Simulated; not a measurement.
## Cu2SnHgS4: single-point calculation (part 1 of 2)

- system: Cu2SnHgS4 (P1, 8 atoms in the cell)
- method: DFT with HSE06, PAW plane waves, no spin polarisation (unnamed code)

The structure is a deliberately distorted cell. Figures and captions count atoms from 1; the log counts them from 0 in places.

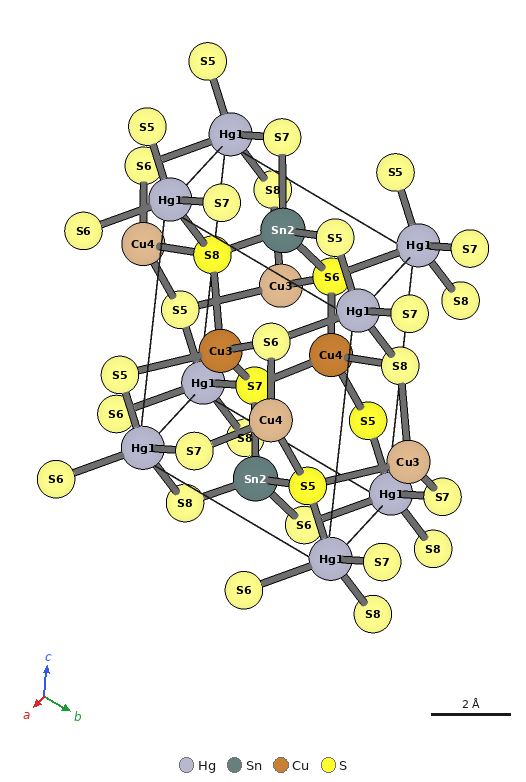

The structure (ball-and-stick view of the cell of the calculation, set on other vectors, seen slightly off an axis; neighbours outside the cell are drawn fainter; atoms are numbered from 1 in the order of the input). Near neighbours in the crystal (not all of them lie inside the picture): Hg has 4 S at 1.98 to 2.50 Å; Sn has 4 S at 1.92 to 2.55 Å; Cu has 4 S at 1.96 to 2.81 Å; S has 2 Cu at 1.96 to 2.81 Å, 1 Hg at 1.98 to 2.50 Å and 1 Sn at 1.92 to 2.55 Å.

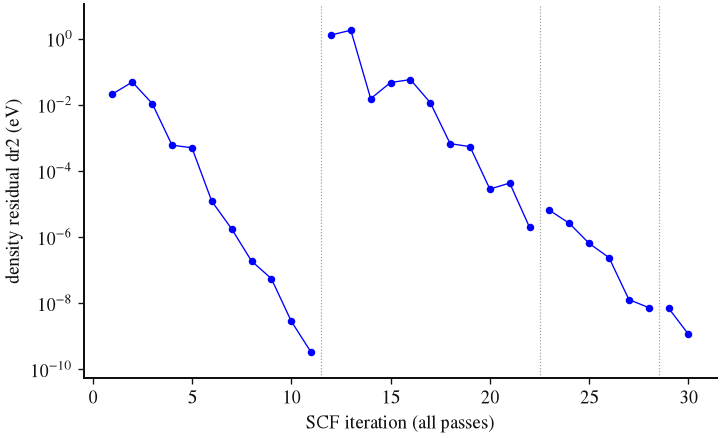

Convergence of the self-consistent field: density residual dr2 against the SCF iteration. The run starts with a semilocal functional; after that each stretch between dotted lines is one SCF of the hybrid functional between two exact rebuilds of the exchange operator by the outer loop. Early passes are stopped at a loose threshold. The passes take 11, 11, 6 and 2 iterations.

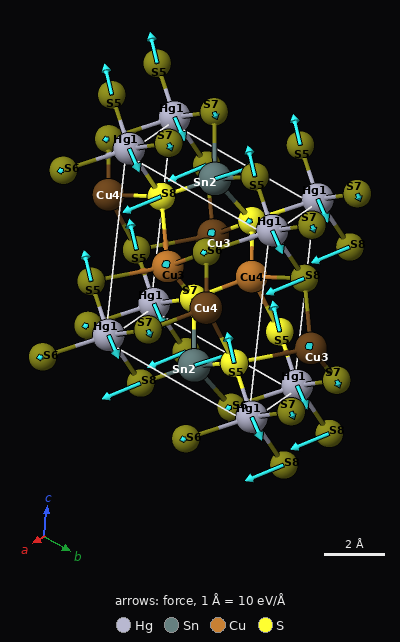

Forces on the atoms as teal arrows (ball-and-stick view of the cell of the calculation, set on other vectors, seen slightly off an axis; neighbours outside the cell are drawn fainter; atoms are numbered from 1 in the order of the input); the smallest are left out. The largest act on Sn2 (15.50 eV/Å); S8 (14.94 eV/Å); S5 (12.10 eV/Å); Hg1 (9.64 eV/Å). 

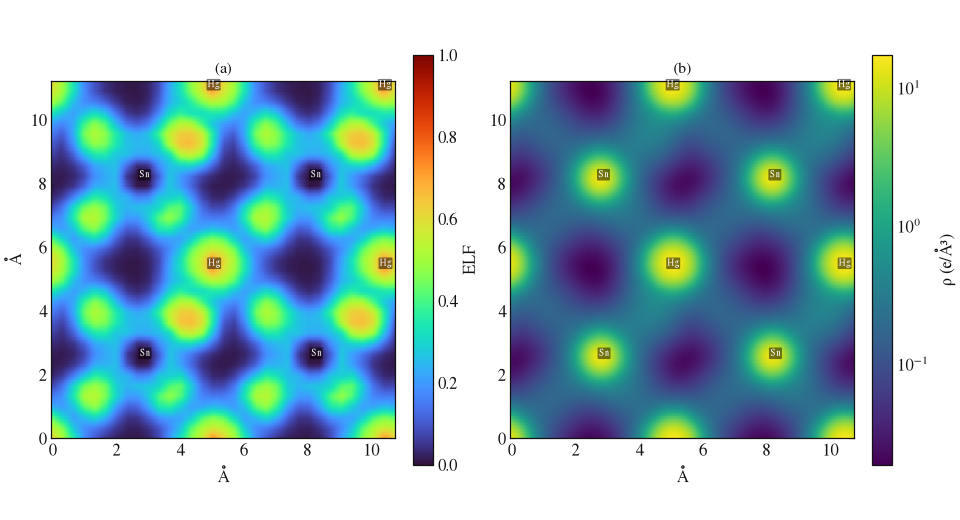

(a) electron localisation function; (b) valence pseudo-density on the plane of lattice vectors 1 and 2 of the input at fractional height 0.033 along vector 3, 2 × 2 cells, interpolated from points about 0.3 Å apart. The plane passes within 0.2 Å of Hg and Sn sites. The density in this plane falls to 0.019 e/Å³ at its lowest. The fields are smooth PAW fields, not the true ones close to the nuclei.

These pictures come from the run below.

Input
```yaml
crystal:
  lattice:
    - [-0.009735, 5.379091, -0.121246]
    - [5.604912, -0.009735, -0.077935]
    - [2.873432, 2.802669, -5.387217]
  atoms:
    - { symbol: Hg, position: [0.945909, 0.980379, 0.033209] }
    - { symbol: Sn, position: [0.540581, 0.476319, 0.001537] }
    - { symbol: Cu, position: [0.247412, 0.80486, 0.476164] }
    - { symbol: Cu, position: [0.745508, 0.178833, 0.54029] }
    - { symbol: S, position: [0.702285, 0.604848, 0.245729] }
    - { symbol: S, position: [0.349158, 0.859623, 0.776425] }
    - { symbol: S, position: [0.097825, 0.08865, 0.293435] }
    - { symbol: S, position: [0.830003, 0.379359, 0.776415] }
kpoints:
  mp_grid: { grid: [2, 2, 2], shift: [0, 0, 0] }
magnetization:
  spin_polarized: false
scf:
  occupations: { method: fermi_dirac }
hamiltonian:
  pseudopotentials: { kind: paw }
  xc: hse06
basis:
  ecutwfc: 420
  fft_grid_basis: typed
output:
  forces: true
  stress: true
  eigenvalues: true
  populations: true
  elf: true
  write_potential: true
  volumetric_format: npy
  dos:
    e_range: [-12, 8]
    de: 0.05
    projected: { site_lists: { Cu: [Cu], Hg: [Hg], S: [S], Sn: [Sn] } }
    method: { smearing: { sigma: 0.1, scheme: gaussian } }
```

Command:
```bash
dft run input.yaml --threads 2 --pin off --max-ram 5120MiB --backend cpu --events-out ev --progress --plain --runs-dir out
```

Log
```
Warning: output.stress: scf.convergence.dr2_threshold = 1e-7 eV (the SCF's general default) is looser than the 8e-10 eV advised for a printed stress (1e-10 eV for each atom of the cell: 8). What an SCF threshold leaves in a stress goes as its square root, and in the free energy as the threshold itself, and one threshold admits the most on a small cell: of the crystals measured, under no hybrid functional and no lock of the moments, on runs that ended without the residual-converged pass, on stresses that held no estimate of that error, the worst erred by over 100 MPa in a component at 1e-7 eV an atom and by under 5 at 1e-10. Set scf.convergence.dr2_threshold to 8e-10 eV or tighter. The threshold is an SCF's pass mark: one that does not reach it within its budget of iterations ends unconverged, or closes short of it on a stop that the run arms, and scf.convergence.dr2_threshold's page says what that costs each kind of run
Warning: output.stress: scf.exx.energy_threshold = 1e-6 eV is looser than the 8e-8 eV advised for a stress under a hybrid functional (1e-8 eV for each atom of the cell: 8). Every SCF of the exchange loop can meet its threshold on dr2 while the loop round them stops early: no threshold on dr2 bounds what that leaves in the stress. Set scf.exx.energy_threshold to 8e-8 eV or tighter. The threshold is the loop's pass mark: a loop that does not reach it within its budget of cycles ends unconverged, and scf.exx.energy_threshold's page has the law
exact exchange: scf.exx.singularity resolves to wigner_seitz, which cuts the screened interaction at the faces of the exchange supercell's Wigner-Seitz cell, so that each pair interacts once, at the shortest of its separations (the periodic images that this leaves out come, for a point-like exchange hole, to about 0.002 eV on a filled level). The cut falls within the interaction's reach, and what an exchange supercell this small leaves in the energy, the band gaps and, where it is computed, the pressure is not bounded here. The exchange supercell (the smallest cell that an SCF of this deck is solved on times the 2×2×2 mesh of the exchange sum) has its nearest image at L = 10.76 Å, 2.24 times the interaction's range 1/ω = 4.81 Å. A denser mesh of the exchange sum (kpoints.mp_grid; where a k-mesh is refused, the cell repeated along its short axes), shrinks what is left. The k-mesh (kpoints.mp_grid) can leave an error of its own, as it does under a semilocal functional: two runs of this structure under PBE, one on that k-mesh and one on a denser one or on the cell repeated (per cell), show about how large it is in the energy; in a metal the hybrid's can be larger than they show. Converge the k-mesh under the hybrid itself. See scf.exx.q_mesh
Engine: dft, x86_64-unknown-linux-gnu
Pseudopotentials: kind: paw
Pseudopotential: Hg, paw, valence charge 20, recommended cutoff 420 eV (normal), Hg.paw
Pseudopotential: Sn, paw, valence charge 14, recommended cutoff 420 eV (normal), Sn.paw
Pseudopotential: Cu, paw, valence charge 19, recommended cutoff 420 eV (normal), Cu.paw
Pseudopotential: S, paw, valence charge 6, recommended cutoff 420 eV (normal), S.paw
Functional definition: HSE06
  parameter a = 0.25
  parameter omega = 0.11/bohr
  exchange = pbe_x - a*pbe_x_sr(omega) + a*exact_x_sr(omega)
  correlation = pbe_c
Crystal: 8 atoms, lattice volume = 159.306 Å³
Basis set: ecut = 420 eV, 3095 PW (Γ), exchange–correlation on 72×80×90 points (8 copies of the dense FFT grid, shifted against one another)
Bands: 58, of which v1, the nominal top of the filled ones, is band 48 counted from 1 (47 counted from 0)
Symmetry: 1 space group operations
Space group: P1 (ITA 1), of the structure as read, at distance tolerance 5.4e-5 Å
k-points: 8
Non-local potential: Hg, projectors of the file, l = 0: 3, l = 1: 2, l = 2: 2, l = 3: 1
Non-local potential: Sn, projectors of the file, l = 0: 2, l = 1: 2, l = 2: 2, l = 3: 2
Non-local potential: Cu, projectors of the file, l = 0: 3, l = 1: 2, l = 2: 3, l = 3: 1
Non-local potential: S, projectors of the file, l = 0: 2, l = 1: 2, l = 2: 2
PAW form: soft (Blöchl's): semilocal exchange-correlation on the pseudo side does not see the compensation charge
PAW frozen core: Hg, regenerated for the run's functional, and the local potential with it (the file was generated under x = pbe(κ = 0.804, μ = 0.2195149727645171), c = pbe(β = 0.06672455060314922))
PAW frozen core: Sn, regenerated for the run's functional, and the local potential with it (the file was generated under x = pbe(κ = 0.804, μ = 0.2195149727645171), c = pbe(β = 0.06672455060314922))
PAW frozen core: Cu, regenerated for the run's functional, and the local potential with it (the file was generated under x = pbe(κ = 0.804, μ = 0.2195149727645171), c = pbe(β = 0.06672455060314922))
PAW frozen core: S, regenerated for the run's functional, and the local potential with it (the file was generated under x = pbe(κ = 0.804, μ = 0.2195149727645171), c = pbe(β = 0.06672455060314922))
PAW one-centre angular grid: Hg, 590 points (default); XC on 64 Gauss nodes
PAW one-centre angular grid: Sn, 590 points (default); XC on 64 Gauss nodes
PAW one-centre angular grid: Cu, 590 points (default); XC on 64 Gauss nodes
PAW one-centre angular grid: S, 110 points (default); XC on 64 Gauss nodes
Initial density: superposition of atomic densities (neutral atoms: chi_scale 0, normalization atom), corrected by the library's trained network
Initial wavefunctions: pseudopotential atomic-orbital guess
Functional: x = pbe(κ = 0.804, μ = 0.2195149727645171), c = pbe(β = 0.06672455060314922), warm-up for x = pbe(κ = 0.804, μ = 0.2195149727645171) + 0.25 (exact − pbe) at short range (hse, ω = 0.20786987370883472 Å⁻¹), c = pbe(β = 0.06672455060314922); HSE06 as pw.x's `hse` composes it (authors' and Libxc's form: `xc: wpbeh`)
SCF iter   1: F=—  HF=-36692.045460 eV  |F-HF|=—  |Δ(HF+E_count)|=         —  Δρ=3.76e-3  dr2=2.14e-2  ethr=1.77e-3  ⟨swp⟩=14.2  Hψ=2299  notcnv=0
preconditioner: auto → none  [insulator: Δε(μ)=0.323 eV  Ē_g=11.925 eV  σ=0.100 eV  W_gap=0.67  n_scr=36 (ndim 8)  ℏωp=25.0 eV  f_vac=0.056  D(μ)=0.76/eV (n_scr^D=0)]
SCF iter   2: F=—  HF=-36692.045699 eV  |F-HF|=—  |Δ(HF+E_count)|=   2.39e-4  Δρ=6.11e-3  dr2=4.91e-2  ethr=2.23e-5  ⟨swp⟩=4.5  Hψ=1409  notcnv=0  defer=1
SCF iter   3: F=—  HF=-36692.038959 eV  |F-HF|=—  |Δ(HF+E_count)|=   6.74e-3  Δρ=3.00e-3  dr2=1.10e-2  ethr=2.23e-5  ⟨swp⟩=4.0  Hψ=1153  notcnv=0
iter 4 solved again at ethr=6.30e-7 eV; its pass at ethr=1.14e-5 eV (dr2=6.05e-4 eV) is discarded
SCF iter   4: F=—  HF=-36692.037584 eV  |F-HF|=—  |Δ(HF+E_count)|=   1.38e-3  Δρ=7.21e-4  dr2=6.04e-4  ethr=6.30e-7  ⟨swp⟩=3.4  Hψ=1831  notcnv=0
SCF iter   5: F=—  HF=-36692.037814 eV  |F-HF|=—  |Δ(HF+E_count)|=   2.31e-4  Δρ=6.60e-4  dr2=5.05e-4  ethr=6.29e-7  ⟨swp⟩=4.0  Hψ=1072  notcnv=0
SCF iter   6: F=—  HF=-36692.037779 eV  |F-HF|=—  |Δ(HF+E_count)|=   3.50e-5  Δρ=1.18e-4  dr2=1.22e-5  ethr=5.26e-7  ⟨swp⟩=3.1  Hψ=936  notcnv=0
SCF iter   7: F=—  HF=-36692.037804 eV  |F-HF|=—  |Δ(HF+E_count)|=   2.45e-5  Δρ=3.96e-5  dr2=1.78e-6  ethr=1.27e-8  ⟨swp⟩=4.2  Hψ=1134  notcnv=0
SCF iter   8: F=—  HF=-36692.037805 eV  |F-HF|=—  |Δ(HF+E_count)|=   1.90e-6  Δρ=1.37e-5  dr2=1.90e-7  ethr=1.86e-9  ⟨swp⟩=3.0  Hψ=1076  notcnv=0
SCF iter   9: F=—  HF=-36692.037806 eV  |F-HF|=—  |Δ(HF+E_count)|=   2.50e-7  Δρ=6.65e-6  dr2=5.55e-8  ethr=1.98e-10  ⟨swp⟩=3.1  Hψ=1132  notcnv=0
SCF iter  10: F=—  HF=-36692.037806 eV  |F-HF|=—  |Δ(HF+E_count)|=   8.94e-9  Δρ=1.47e-6  dr2=2.87e-9  ethr=5.78e-11  ⟨swp⟩=3.0  Hψ=1006  notcnv=0
SCF iter  11: F=-36692.037806 eV  HF=-36692.037806 eV  |F-HF|=3.93e-10  |Δ(HF+E_count)|=   3.16e-9  Δρ=4.98e-7  dr2=3.30e-10  ethr=3.47e-12 (applied; sched 2.99e-12)  ⟨swp⟩=3.9  Hψ=1157  notcnv=0
SCF 1 converged in 11 iterations: F = -36692.037806 eV  dr2 = 3.30e-10
  greatest PAW one-centre occupation: 1.000 electrons in one spin orbital (limit 2), on the Hg atom at site 0 (counted from 0), in its partial waves of l = 0
Initial density: handed on by an earlier stage of this run
Initial wavefunctions: those handed on with the density
Functional: x = pbe(κ = 0.804, μ = 0.2195149727645171) + 0.25 (exact − pbe) at short range (hse, ω = 0.20786987370883472 Å⁻¹), c = pbe(β = 0.06672455060314922); HSE06 as pw.x's `hse` composes it (authors' and Libxc's form: `xc: wpbeh`)
Exchange kernel: α = 0.2500, screened, ω = 0.2079 Å⁻¹, Wigner–Seitz truncation, v(0) = 950.9488 eV·Å³, q-mesh 2×2×2, nearest image of the exchange supercell L = 10.76 Å, pair-density grid 24×24×25, without the augmentation charges, whose exchange is taken in its separable form by FFT convolution over the k-point mesh (sized by the pseudopotential files, 32×36×36 at the most), smooth part of the exact exchange by density-matrix convolution
Frozen-core exchange: fock
iter 1 solved again at ethr=1.21e-3 eV; its pass at ethr=1.00e-1 eV (dr2=1.16e0 eV) is discarded
```

Run time: the unnamed-code run behind this (8 atoms in its input) needed 2.1 min of wall time on 2 threads (processor not recorded). The unnamed code was a development build.
